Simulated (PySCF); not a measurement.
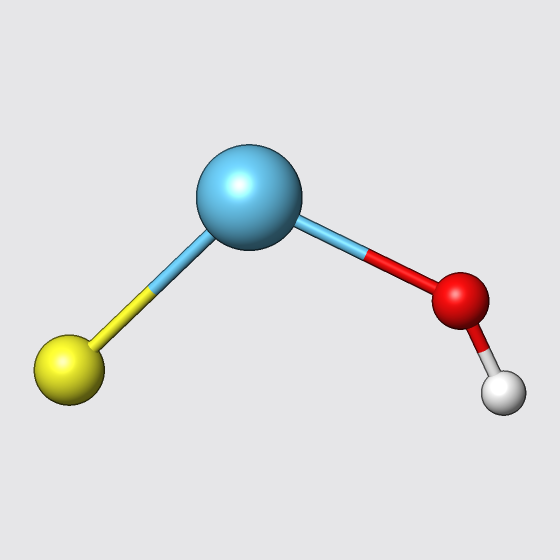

Ball-and-stick drawing of a structure. Every bond is drawn as one stick, whatever its order. Colours: lanthanum blue, sulfur yellow, oxygen red, hydrogen white.

The species is neutral and a spin singlet.

What does the picture show?

It has 4 atoms: 1 hydrogen, 1 lanthanum, 1 oxygen and 1 sulfur (HLaOS). The point group is Cs. All atoms lie on one plane. Coordination: 1 La bent; 1 O bent.

The parts below concern this one geometry. Atoms keep their numbers from picture to picture. The geometry was computed by an optimisation with PBE0/def2-TZVP with core potentials.

**Shape**

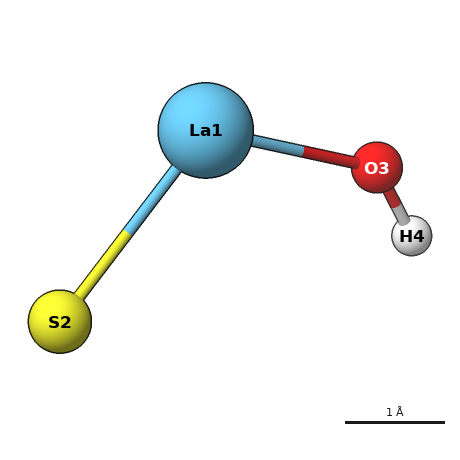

Give the bond lengths.

```csv
bond,length (Å)
La1–S2,2.441
La1–O3,2.163
O3–H4,0.958
```

**Vibrations**

Harmonic vibrations computed with RKS-based PBE0, La def2-TZVP with ECP46, S def2-TZVP, O def2-TZVP, H def2-TZVP; scalar-relativistic core potentials; density fitting (PySCF 2.14.0) at a stationary point of the same level.

List the wavenumbers.

Answer. 6 modes: 116, 406, 438, 465, 557, 3928 cm⁻¹.

**Dipole moment**

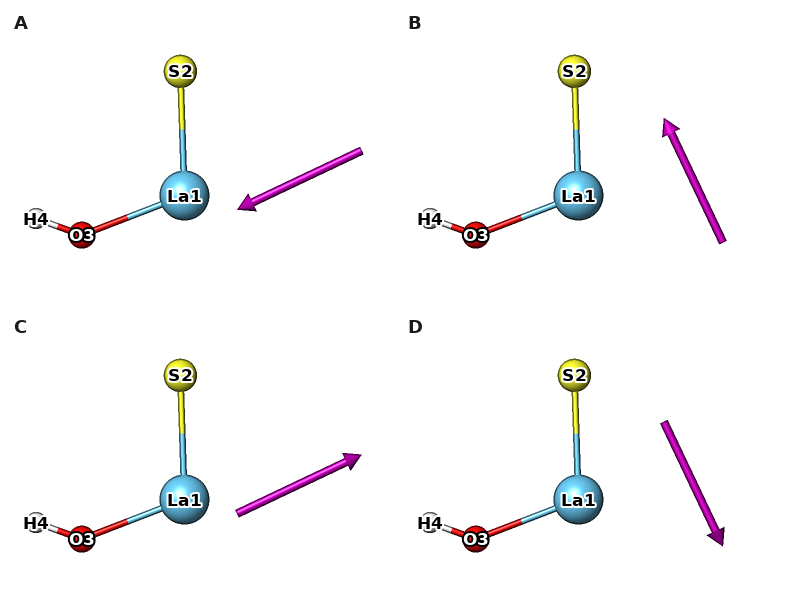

The same molecule four times, each with an arrow. Method: RKS-based PBE0, La def2-TZVP with ECP46, S def2-TZVP, O def2-TZVP, H def2-TZVP; scalar-relativistic core potentials; density fitting (PySCF 2.14.0).

Which arrow points along the dipole moment, from the negative to the positive end?

Answer. D. The dipole moment is 7.78 D; it points from the side of S2 to the side of La1 (the outermost atoms at the two ends).

**Charges**

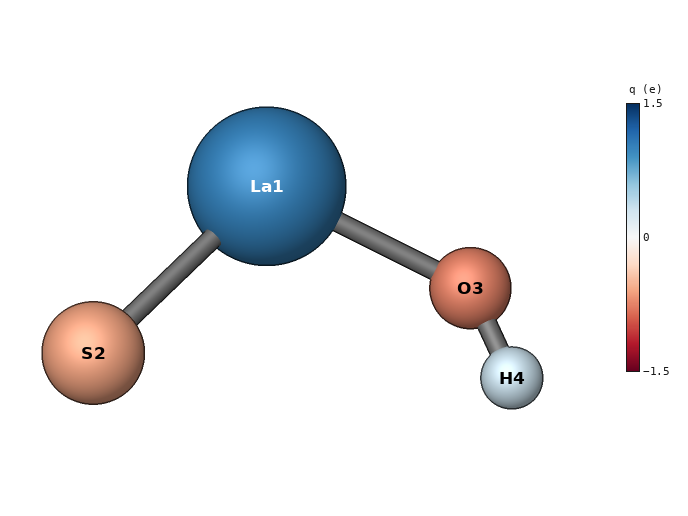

Atoms are coloured by their Mulliken charges. Level of theory: RKS-based PBE0, La def2-TZVP with ECP46, S def2-TZVP, O def2-TZVP, H def2-TZVP; scalar-relativistic core potentials; density fitting (PySCF 2.14.0).

Which atom carries the highest charge (most positive or least negative)?

Answer. La1 (1.02 e).

And the lowest?

Answer. O3 (−0.75 e).

Give the Mulliken charges atom by atom.

```
atom  value (e)
 La1       1.02
  S2      −0.59
  O3      −0.75
  H4       0.32
```

Mulliken values depend strongly on the basis set and can even reverse the polarity of a bond. The search tried a few shapes and spins; others may lie lower.

Run time: the PySCF run behind this (4 atoms in its input) took 75 s of wall time on 4 threads of Arm Neoverse V1. The host was shared with other jobs.
